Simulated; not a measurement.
# 1T-HfS₂ bilayer from above and from the side

1T-HfS₂ bilayer; a = 3.612 Å in the plane. This is the relaxed structure, by PBE with D3(BJ) dispersion.

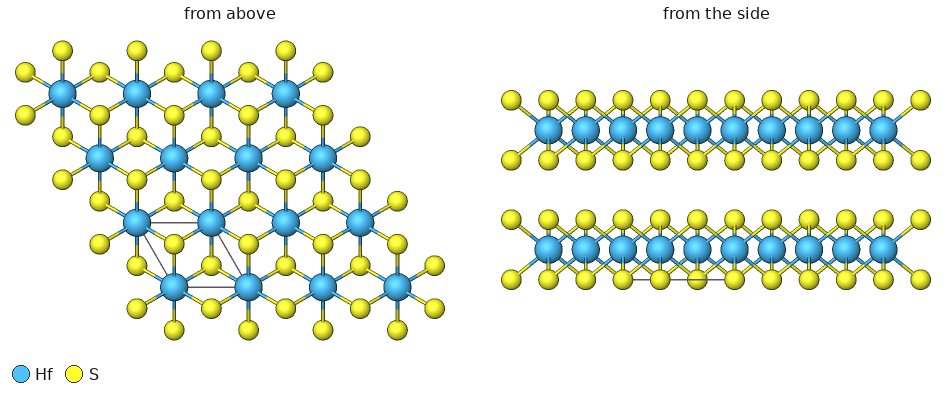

Two layers lie on one another. The gap between them, from the highest nuclei of one to the lowest of the next, measures 2.88 Å, and no bonds cross it. The closest atoms on its two sides are 3.56 Å apart. Each Hf has six S neighbours, 2.54 Å away, at the corners of a regular octahedron. Seen from above, the upper and lower neighbours of Hf show at different places, turned by about 60°, which tells the octahedron from a prism.

Measured cost: 2.1 min on 4 threads of Arm Neoverse N1, shared host (cell relaxation, PBE-D3(BJ), HfS2, 6 atoms, k-mesh 12×12×1, cutoff 420 eV).
